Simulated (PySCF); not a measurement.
**One shape, several levels: CH4O (methanol)**

We compute a comparison of 6 runs (M06-2X/STO-3G, PBE/STO-3G, CCSDT/STO-3G, CCSD(T)/STO-3G, UCCSD(T)/STO-3G, FCI/STO-3G) of CH4O (methanol). The job is set up through a Python script.

Program for the calculation: PySCF 2.14.0.

8 further runs of the same task are left out: 8 set aside as unsound or not needed.

## 1. Starting point

The species is CH4O (6 atoms), meant as a singlet with charge 0. SMILES: `CO`. The C1–O2 distance was set to 2.114 Å, away from the relaxed value. At this shape a bond of the SMILES string is far longer than usual.

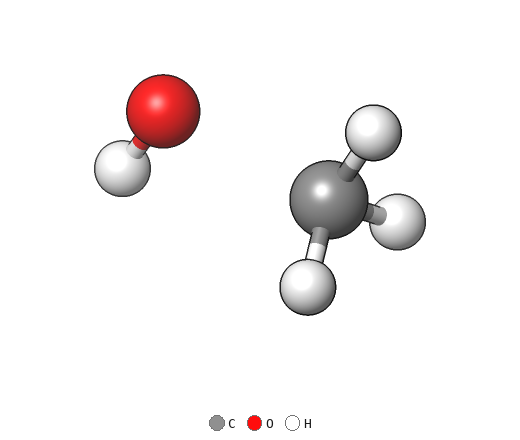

Viewed from a chosen angle; carbon grey, oxygen red, hydrogen white.

## 2. A single-point energy at M06-2X/STO-3G (run 1)

start.xyz

```xyz
6

C     -0.050100    -0.469353    -0.928608
O     -0.165000     0.316500     1.030100
H     -0.826400    -1.230353    -1.013808
H      0.917100    -0.945553    -1.132108
H     -0.234400     0.292447    -1.696308
H      0.512100     0.988500     1.129100
```

run.py

```python
from pyscf import gto, dft

mol = gto.M(
    atom='start.xyz',
    verbose=3,
    basis='sto-3g',
    max_memory=1860,
    charge=0,
)

mf = dft.RKS(mol, xc='m06-2x')
mf.conv_tol = 1e-10
mf.grids.level = 5
mf.kernel()
if not mf.converged:
    mf = mf.newton().run(mf.mo_coeff, mf.mo_occ)

energy = mf.e_tot
print('E = %.10f Eh' % energy)
```

Command:

```
$ OMP_NUM_THREADS=1 python run.py
```

What it wrote:

```text
converged SCF energy = -114.018082121654
E = -114.0180821217 Eh
```

Wall time 2.6 s (1 thread of Arm Neoverse V2, shared host); peak memory 0.18 GiB.

## 3. The energy at PBE/STO-3G (run 2)

job.py

```python
from pyscf import gto, dft

mol = gto.M(
    atom=[
    ('C', (-0.050100, -0.469353, -0.928608)),
    ('O', (-0.165000, 0.316500, 1.030100)),
    ('H', (-0.826400, -1.230353, -1.013808)),
    ('H', (0.917100, -0.945553, -1.132108)),
    ('H', (-0.234400, 0.292447, -1.696308)),
    ('H', (0.512100, 0.988500, 1.129100)),
],
    max_memory=1860,
    basis='sto-3g',
    charge=0,
    verbose=3,
)

mf = dft.RKS(mol)
mf.xc = 'pbe'
mf.grids.level = 5
mf.conv_tol = 1e-10
mf.kernel()
if not mf.converged:
    mf = mf.newton().run(mf.mo_coeff, mf.mo_occ)

e_final = mf.e_tot
print('E = %.10f Eh' % e_final)
```

Command:

```
$ OMP_NUM_THREADS=1 python job.py
```

What it wrote:

```text
converged SCF energy = -113.913638856787
E = -113.9136388568 Eh
```

Run time: 2.2 s. Hardware: 1 thread of Arm Neoverse V2, shared host; peak memory 0.18 GiB.

Run 3 isn't shown in full; the table further down has it.

## 4. The energy at CCSD(T)/STO-3G (run 4)

run.py

```python
from pyscf import gto, cc

mol = gto.M(
    atom='''
C     -0.050100    -0.469353    -0.928608
O     -0.165000     0.316500     1.030100
H     -0.826400    -1.230353    -1.013808
H      0.917100    -0.945553    -1.132108
H     -0.234400     0.292447    -1.696308
H      0.512100     0.988500     1.129100
''',
    charge=0,
    verbose=3,
    max_memory=1860,
    basis='sto-3g',
)

hf = mol.RHF()
hf.conv_tol = 1e-10
hf.kernel()
if not hf.converged:
    hf = hf.newton().run(hf.mo_coeff, hf.mo_occ)

mycc = cc.CCSD(hf, frozen=2)
mycc.kernel()
e_t = mycc.ccsd_t()
e_final = mycc.e_tot + e_t
print(f'total energy: {e_final:.8f} hartree')
```

Command:

```
$ OMP_NUM_THREADS=1 python run.py
```

What it wrote:

```text
converged SCF energy = -113.361211187815
E(CCSD) = -113.5592736557892  E_corr = -0.1980624679741438
CCSD(T) correction = -0.00149014719411521
total energy: -113.56076380 hartree
```

Wall time 0.71 s (1 thread of Arm Neoverse V2, shared host); peak memory 0.12 GiB.

Run 5 isn't shown in full; the table further down has it.

## 5. The energy at FCI/STO-3G (run 6)

calc.py

```python
from pyscf import gto, mcscf

system = gto.Mole()
system.atom = '''
C     -0.094675    -0.886949    -1.754815
O     -0.311805     0.598098     1.946607
H     -1.561670    -2.325030    -1.915819
H      1.733068    -1.786836    -2.139374
H     -0.442952     0.552645    -3.205558
H      0.967729     1.867994     2.133690
'''
system.basis = 'sto-3g'
system.charge = 0
system.unit = 'bohr'
system.spin = 0
system.verbose = 4
system.max_memory = 1860
system.build()

hf = system.RHF()
hf.conv_tol = 1e-10
hf.kernel()
if not hf.converged:
    hf = hf.newton().run(hf.mo_coeff, hf.mo_occ)

cas = mcscf.CASCI(hf, hf.mo_coeff.shape[-1] - 2, (system.nelec[0] - 2, system.nelec[1] - 2))  # full CI above the frozen core
cas.fix_spin_(ss=0.0)
cas.kernel()
e_tot = cas.e_tot
print(f'total energy: {e_tot:.8f} hartree')
```

Command:

```
$ OMP_NUM_THREADS=1 python calc.py
```

What it wrote:

```text
PySCF version 2.14.0

[INPUT] num. atoms = 6
[INPUT] num. electrons = 18
[INPUT] charge = 0
[INPUT] spin (= nelec alpha-beta = 2S) = 0
[INPUT] symmetry False subgroup None
[INPUT] Mole.unit = bohr
[INPUT] Symbol           X                Y                Z      unit          X                Y                Z       unit  Magmom
[INPUT]  1 C     -0.050099852444  -0.469353198048  -0.928608107381 AA   -0.094675000000  -0.886949000000  -1.754815000000 Bohr   0.0
[INPUT]  2 O     -0.165000100251   0.316499831497   1.030100063017 AA   -0.311805000000   0.598098000000   1.946607000000 Bohr   0.0
[INPUT]  3 H     -0.826400174977  -1.230352890705  -1.013807755048 AA   -1.561670000000  -2.325030000000  -1.915819000000 Bohr   0.0
[INPUT]  4 H      0.917100090575  -0.945552890851  -1.132107966435 AA    1.733068000000  -1.786836000000  -2.139374000000 Bohr   0.0
[INPUT]  5 H     -0.234400103931   0.292447139729  -1.696308241882 AA   -0.442952000000   0.552645000000  -3.205558000000 Bohr   0.0
[INPUT]  6 H      0.512100133146   0.988499854935   1.129100123168 AA    0.967729000000   1.867994000000   2.133690000000 Bohr   0.0

nuclear repulsion = 32.4682376624662
number of shells = 10
number of NR pGTOs = 42
number of NR cGTOs = 14
basis = sto-3g
ecp = {}

******** <class 'pyscf.scf.hf.RHF'> ********
method = RHF
initial guess = minao
damping factor = 0
level_shift factor = 0
DIIS = <class 'pyscf.scf.diis.CDIIS'>
diis_start_cycle = 1
diis_space = 8
diis_damp = 0
SCF conv_tol = 1e-10
SCF conv_tol_grad = None
SCF max_cycles = 50
direct_scf = True
direct_scf_tol = 1e-13
Set gradient conv threshold to 1e-05
Initial guess from minao.
init E= -112.896897160627
  HOMO = -0.349447275175389  LUMO = -0.0150160467288105  gap/eV = 9.10034
cycle= 1 E= -113.168149686334  delta_E= -0.271  |g|= 0.577  |ddm|=  2.5
  HOMO = -0.0183926036836559  LUMO = 0.246042188496452  gap/eV = 7.19564
cycle= 2 E= -113.277121604066  delta_E= -0.109  |g|= 0.481  |ddm|=  1.6
  HOMO = -0.255254398138792  LUMO = 0.21225014384163  gap/eV = 12.72145
cycle= 3 E= -113.360612821324  delta_E= -0.0835  |g|= 0.037  |ddm|= 0.611
  HOMO = -0.306651270273356  LUMO = 0.205682514741788  gap/eV = 13.94131
cycle= 4 E= -113.361159006057  delta_E= -0.000546  |g|= 0.0109  |ddm|= 0.0456
  HOMO = -0.304827086555957  LUMO = 0.207677685529  gap/eV = 13.94597
cycle= 5 E= -113.361209891955  delta_E= -5.09e-05  |g|= 0.00124  |ddm|= 0.0176
  HOMO = -0.304474271528509  LUMO = 0.207017948979006  gap/eV = 13.91841
cycle= 6 E= -113.36121106179  delta_E= -1.17e-06  |g|= 0.000322  |ddm|= 0.00307
  HOMO = -0.304756085900667  LUMO = 0.207201690728008  gap/eV = 13.93108
cycle= 7 E= -113.361211167381  delta_E= -1.06e-07  |g|= 0.000108  |ddm|= 0.00109
  HOMO = -0.304702870529856  LUMO = 0.207147394336879  gap/eV = 13.92816
cycle= 8 E= -113.361211177055  delta_E= -9.67e-09  |g|= 2.17e-05  |ddm|= 0.000316
  HOMO = -0.304706736753167  LUMO = 0.207157177604028  gap/eV = 13.92853
cycle= 9 E= -113.361211177463  delta_E= -4.08e-10  |g|= 2.61e-06  |ddm|= 6.71e-05
  HOMO = -0.304704232863319  LUMO = 0.207154477512509  gap/eV = 13.92838
cycle= 10 E= -113.361211177469  delta_E= -5.88e-12  |g|= 3.66e-07  |ddm|= 8.63e-06
  HOMO = -0.304704283555014  LUMO = 0.207154521081199  gap/eV = 13.92839
Extra cycle  E= -113.361211177469  delta_E= -8.53e-14  |g|= 1.57e-07  |ddm|= 6.76e-07
converged SCF energy = -113.361211177469

******** <class 'pyscf.mcscf.casci.CASCI'> ********
CAS (7e+7e, 12o), ncore = 2, nvir = 0
natorb = False
canonicalization = True
sorting_mo_energy = False
******** <class 'pyscf.fci.addons.SpinPenaltyFCISolver'> ********
max. cycles = 200
conv_tol = 1e-08
davidson only = True
linear dependence = 1e-12
level shift = 0.001
max iter space = 12
nroots = 1
pspace_size = 400
spin = None
Density matrix diagonal elements [1.99234713 1.98016749 1.97428076 1.97386779 1.97180061 1.9981407
 1.69856565 0.31122467 0.02909907 0.02430742 0.02477374 0.02142499]
CASCI converged
CASCI E = -113.561369004144  E(CI) = -43.9948855030938  S^2 = 0.0000000
total energy: -113.56136900 hartree
```

It took 12 s on 1 thread of Arm Neoverse V2, shared host; peak memory 0.25 GiB.

## 6. All runs side by side

```csv
run,level,integration grid,frozen core orbitals,energy (Eh),dipole moment (D) of the reference,HOMO energy (eV),LUMO energy (eV),wall time
1,M06-2X/STO-3G,5,–,-114.018082,1.44,-6.22,2.29,2.6 s
2,PBE/STO-3G,5,–,-113.913639,1.34,-1.64,-0.14,2.2 s
3,CCSDT/STO-3G,–,2,-113.560927,1.54,-8.29,5.64,0.95 s
4,CCSD(T)/STO-3G,–,2,-113.560764,1.54,-8.29,5.64,0.71 s
5,UCCSD(T)/STO-3G,–,2,-113.559433,1.19,-10.08,8.77,0.8 s
6,FCI/STO-3G,–,2,-113.561369,1.54,-8.29,5.64,12 s
```

## 7. Results

| quantity | value |
| --- | --- |
| run 6: total energy | -113.56137 Eh |
| run 6: dipole moment (Hartree–Fock density) | 1.54 D |
| run 6: HOMO energy (Hartree–Fock orbitals) | -8.29 eV |
| run 6: LUMO energy (Hartree–Fock orbitals) | 5.64 eV |
| run 6: HOMO–LUMO gap (Hartree–Fock orbitals) | 13.93 eV |
| run 6: correlation energy (2 core orbitals frozen) | -200.2 mEh |

In words: Against full CI in this basis: CCSDT +0.4 mEh; CCSD(T) +0.6 mEh; UCCSD(T) +1.9 mEh. Totals of different functionals can't be ranked against each other. In runs 1, 2, 3, 4, 5, 6 the basis is minimal, so the values are rough. Spin contamination of the reference: run 5 ⟨S²⟩ = 0.83. Where it is this large, the reference is a mixture of spin states, and values that rest on it are in doubt. All runs together took 19 s, the longest 12 s.
